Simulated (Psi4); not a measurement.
# C3H7I (1-iodopropane): SVWN5/def2-SVP (core potential)

What is the vertical ionisation energy of C3H7I (1-iodopropane) at SVWN5/def2-SVP (core potential)? 

Program for the calculation: Psi4 1.11.

5 further runs of the same task are left out: 4 that didn't finish, 1 set aside as unsound or not needed.

## Step 1: The structure to begin with

C3H7I has 11 atoms, charge 0, and is taken as a singlet. As SMILES, `CCCI`. Geometry: relaxed at PBE0-D4/def2-TZVP. This is one conformer, not always the lowest.

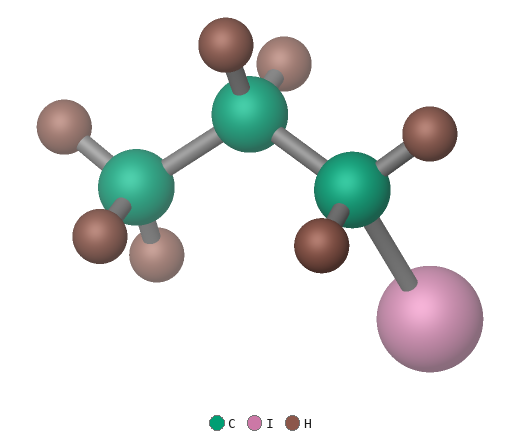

The structure, seen from a chosen angle (carbon teal, iodine pink, hydrogen brown).

## Step 2: Energy and gradient at SVWN5/def2-SVP (core potential)

calc.py

```python
import psi4

psi4.set_memory('1600 MB')
psi4.set_num_threads(1)
psi4.set_output_file('run.log', False)

mol = psi4.geometry("""
0 1
C     -0.125200     1.299500    -0.133500
C      0.263600    -0.096100    -0.582400
C      0.133400    -1.155500     0.486200
I     -1.903200    -1.498100     1.094200
H      0.037200     2.024800    -0.933000
H     -1.178800     1.342200     0.150800
H      0.467000     1.614400     0.730200
H     -0.318100    -0.389200    -1.461100
H      1.316300    -0.099900    -0.895100
H      0.654300    -0.885400     1.403800
H      0.478900    -2.129600     0.148100
symmetry c1
""")

psi4.set_options({
    'basis': 'def2-SVP',
    'puream': True,
    'e_convergence': 1e-09,
    'd_convergence': 1e-08,
    'scf_type': 'pk',
    'dft_radial_points': 99,
    'dft_spherical_points': 590,
})

result, w = psi4.gradient("scf", dft_functional={"name": "SVWN5", "x_functionals": {"LDA_X": {}}, "c_functionals": {"LDA_C_VWN": {}}}, return_wfn=True)
psi4.oeprop(w, "MAYER_INDICES", "WIBERG_LOWDIN_INDICES", "DIPOLE", title="SCF")
print('gradient / Eh bohr^-1')
print(result.np.round(6))
print(f'energy = {w.energy():.10f} Eh')
```

Launch:

```console
python calc.py
```

run.log:

```text
[...]
    !!!  WARNING: ECP capability is in beta. Please check occupations closely.  !!!
[...]
  Running in c1 symmetry.
[...]
  Nuclear repulsion =  189.033418188228637
[...]
  Multiplicity = 1
[...]
  Nalpha       = 25
  Nbeta        = 25
[...]
    Number of basis functions: 103
[...]
   @RKS iter   1:  -414.00333346241990   -2.35580e+00   9.88796e-03 ADIIS/DIIS
[...]
   @RKS iter  13:  -414.60353553411983   -8.52651e-13   2.27124e-09 DIIS
[...]
    Orbital Energies [Eh]
    ---------------------
    Doubly Occupied:
       1A     -9.831466     2A     -9.799296     3A     -9.779177
       4A     -6.572712     5A     -4.647393     6A     -4.632467
       7A     -4.632149     8A     -1.795092     9A     -1.790567
      10A     -1.790290    11A     -1.778059    12A     -1.778055
      13A     -0.730321    14A     -0.653359    15A     -0.594481
      16A     -0.521751    17A     -0.424901    18A     -0.418062
      19A     -0.379788    20A     -0.338671    21A     -0.323282
      22A     -0.313737    23A     -0.290793    24A     -0.223713
      25A     -0.220765
[...]
  @RKS Final Energy:  -414.60353553411983
   => Energetics <=
    Nuclear Repulsion Energy =            189.0334181882286373
    One-Electron Energy =               -1051.7232263168118607
    Two-Electron Energy =                 487.5804253028677522
    DFT Exchange-Correlation Energy =     -39.4941527084043997
    Empirical Dispersion Energy =           0.0000000000000000
    VV10 Nonlocal Energy =                  0.0000000000000000
    Total Energy =                       -414.6035355341198283
[...]
  -Total Gradient:
     Atom            X                  Y                   Z
    ------   -----------------  -----------------  -----------------
       1       -0.005399352110     0.014114939281     0.005538900090
       2        0.005794053938    -0.004233867898    -0.017376586766
       3        0.008071809887    -0.010872400396     0.011046815807
       4        0.002307011638    -0.000312567272    -0.000650958485
       5       -0.001483916742    -0.008240905080     0.008367030448
       6        0.012454385640     0.000255737313    -0.003602657102
       7       -0.006230253151    -0.003475911819    -0.009466220776
       8        0.006362449282     0.003706815216     0.010095067174
       9       -0.011019299506     0.000471386101     0.003382731355
      10       -0.006493877788    -0.003492734731    -0.011301285264
      11       -0.004363462497     0.012075194362     0.003965462835
[...]
 Multipole Moments:
 ------------------------------------------------------------------------------------
     Multipole            Electronic (a.u.)      Nuclear  (a.u.)        Total (a.u.)
 ------------------------------------------------------------------------------------
 L = 1.  Multiply by 2.5417464519 to convert [e a0] to [Debye]
 Dipole X            :        -46.8834561           47.5640787            0.6806226
 Dipole Y            :        -36.8985258           37.1044949            0.2059691
 Dipole Z            :         27.4341631          -27.7135008           -0.2793377
 Magnitude           :                                                    0.7640026
[...]
```

On the terminal:

```text
gradient / Eh bohr^-1
[[-0.005399  0.014115  0.005539]
 [ 0.005794 -0.004234 -0.017377]
 [ 0.008072 -0.010872  0.011047]
 [ 0.002307 -0.000313 -0.000651]
 [-0.001484 -0.008241  0.008367]
 [ 0.012454  0.000256 -0.003603]
 [-0.00623  -0.003476 -0.009466]
 [ 0.006362  0.003707  0.010095]
 [-0.011019  0.000471  0.003383]
 [-0.006494 -0.003493 -0.011301]
 [-0.004363  0.012075  0.003965]]
energy = -414.6035355341 Eh
```

Wall time 26 s (1 thread of Intel Xeon Platinum 8488C (Sapphire Rapids), shared host); peak memory 0.66 GiB.

## Step 3: The doublet cation at the same level

job.in

```
memory 1.6 GB

molecule geom {
  1 2
  C
  C 1 R2
  C 2 R3 1 A3
  I 3 R4 2 A4 1 D4
  H 1 R5 2 A5 3 D5
  H 1 R6 5 A6 2 D6
  H 1 R7 5 A7 6 D7
  H 2 R8 3 A8 4 D8
  H 2 R9 8 A9 3 D9
  H 3 R10 2 A10 8 D10
  H 3 R11 10 A11 2 D11

  R2 = 1.516699
  R3 = 1.51036
  A3 = 114.45106
  R4 = 2.152854
  A4 = 113.14038
  D4 = 65.86111
  R5 = 1.09162
  A5 = 110.88354
  D5 = 177.20282
  R6 = 1.092118
  A6 = 107.95093
  D6 = -121.93828
  R7 = 1.093545
  A7 = 107.85236
  D7 = -116.2192
  R8 = 1.093799
  A8 = 109.54682
  D8 = -58.68775
  R9 = 1.098168
  A9 = 106.26733
  D9 = 114.51696
  R10 = 1.089165
  A10 = 112.38906
  D10 = -177.03119
  R11 = 1.087452
  A11 = 109.39781
  D11 = 125.58081
  symmetry c1
  no_reorient
  no_com
}

set globals {
  basis                   def2-SVP
  reference               uks
  puream                  true
  e_convergence           1e-09
  d_convergence           1e-06
  scf_type                pk
  dft_radial_points       99
  dft_spherical_points    590
  maxiter                 100
  soscf                   true
  soscf_start_convergence 0.001
}

E, wfn = gradient("scf", dft_functional={"name": "SVWN5", "x_functionals": {"LDA_X": {}}, "c_functionals": {"LDA_C_VWN": {}}}, return_wfn=True)
```

Launch:

```console
psi4 -i job.in -o job.out -n 1
```

job.out:

```text
[...]
    !!!  WARNING: ECP capability is in beta. Please check occupations closely.  !!!
[...]
  Running in c1 symmetry.
[...]
  Nuclear repulsion =  189.033397408857923
[...]
  Multiplicity = 2
[...]
  Nalpha       = 25
  Nbeta        = 24
[...]
    Number of basis functions: 103
[...]
   @UKS iter   1:  -413.75622530471230   -2.10437e+00   9.16761e-03 ADIIS/DIIS
[...]
   @UKS iter  51:  -414.25599160566401   -3.71585e-10   4.82790e-08 SOKS, nmicro=conv
[...]
   @S^2 Observed:                7.508316025E-01
[...]
    Orbital Energies [Eh]
    ---------------------
    Alpha Occupied:
       1A    -10.049832     2A     -9.984429     3A     -9.955187
       4A     -6.859700     5A     -4.932748     6A     -4.927358
       7A     -4.912954     8A     -2.083484     9A     -2.082876
      10A     -2.071084    11A     -2.066743    12A     -2.064139
      13A     -0.951876    14A     -0.883950    15A     -0.803917
      16A     -0.715063    17A     -0.629089    18A     -0.615435
      19A     -0.575681    20A     -0.547487    21A     -0.515985
      22A     -0.499413    23A     -0.491733    24A     -0.481119
      25A     -0.471294
    Alpha Virtual:
[...]
  @UKS Final Energy:  -414.25599160566401
   => Energetics <=
    Nuclear Repulsion Energy =            189.0333974088579225
    One-Electron Energy =               -1040.0134380173572026
    Two-Electron Energy =                 475.9106387542975654
    DFT Exchange-Correlation Energy =     -39.1865897514623072
    Empirical Dispersion Energy =           0.0000000000000000
    VV10 Nonlocal Energy =                  0.0000000000000000
    Total Energy =                       -414.2559916056640077
[...]
 Multipole Moments:
 ------------------------------------------------------------------------------------
     Multipole            Electronic (a.u.)      Nuclear  (a.u.)        Total (a.u.)
 ------------------------------------------------------------------------------------
 L = 1.  Multiply by 2.5417464519 to convert [e a0] to [Debye]
 Dipole X            :         42.5808164          -43.3269854           -0.7461690
 Dipole Y            :        -47.8139622           48.3831265            0.5691644
 Dipole Z            :         13.8713820          -13.7466484            0.1247336
 Magnitude           :                                                    0.9467179
[...]
  -Total Gradient:
     Atom            X                  Y                   Z
    ------   -----------------  -----------------  -----------------
       1        0.000526933798     0.001197416190    -0.022301147524
       2       -0.008429809118     0.007229690261     0.018999752492
       3       -0.009050124270    -0.009168684800     0.006391513099
       4        0.003424201817    -0.000768314401     0.000176633229
       5        0.001804796135    -0.013194110236     0.005160706533
       6       -0.013680267138     0.006856850952     0.007216124167
       7        0.011683735651     0.006793854523     0.007673317811
       8       -0.006799861695    -0.006564399391    -0.005970211330
       9        0.011771829766    -0.003009764361    -0.007282872450
      10        0.010422760384     0.011026142127     0.009076253206
      11       -0.001672247427    -0.000398765312    -0.019135520323
[...]
```

Wall time 11 min (1 thread of Intel Xeon Platinum 8488C (Sapphire Rapids), shared host); peak memory 0.66 GiB.

## Step 4: Results

Level: SVWN5/def2-SVP (core potential).

| quantity | value |
| --- | --- |
| singlet C3H7I: total energy | -414.60354 Eh |
| singlet C3H7I: dipole moment | 1.94 D |
| singlet C3H7I: HOMO energy | -6.01 eV |
| singlet C3H7I: LUMO energy | -1.57 eV |
| singlet C3H7I: HOMO–LUMO gap | 4.43 eV |
| singlet C3H7I: largest force on an atom | 0.967 eV/Å |
| doublet cation: total energy | -414.25599 Eh |
| doublet cation: HOMO energy (highest over α and β) | -12.73 eV |
| doublet cation: LUMO energy (lowest over α and β) | -12.59 eV |
| doublet cation: ⟨S²⟩ | 0.751 |
| doublet cation: largest force on an atom | 1.149 eV/Å |
| vertical ionisation energy (to the doublet cation) | 9.457 eV |

In words: Removing an electron at fixed nuclei costs 9.46 eV (912 kJ/mol). The largest force (singlet C3H7I) is 0.97 eV/Å: the shape isn't a stationary point for this species at this level. The negative HOMO energy of the first species, 6.01 eV, lies 3.45 eV below that difference.
